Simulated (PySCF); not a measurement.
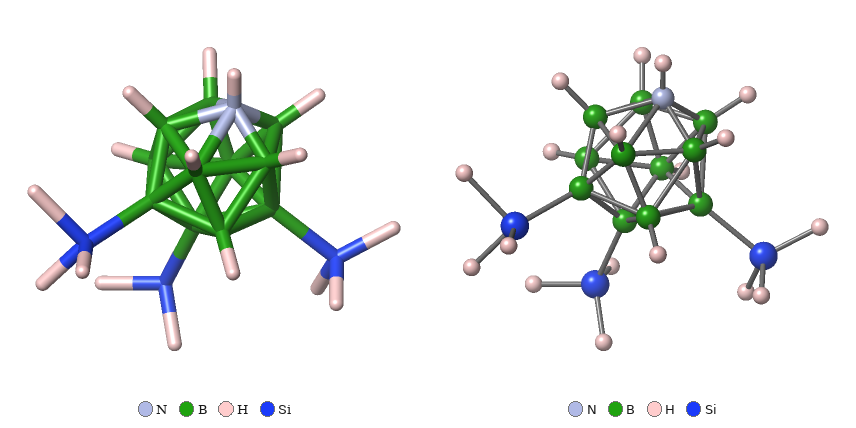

The same structure drawn twice, from different directions.

Geometry: a frame of a GFN2-xTB molecular-dynamics simulation, not a minimum.

Which formula does it have?

B₁₁H₁₈NSi₃, 33 atoms: 11 boron, 18 hydrogen, 1 nitrogen and 3 silicon.

How many bonds of each kind are drawn?

25 B–B, 9 Si–H, 8 B–H, 5 B–N, 3 B–Si, 1 N–H. Sticks follow a distance rule.

Timing: the calculation behind this (33 atoms in its input) took 27 s on one thread of Intel Xeon Platinum 8488C, with a peak memory of 0.63 GiB. The host was shared with other jobs.
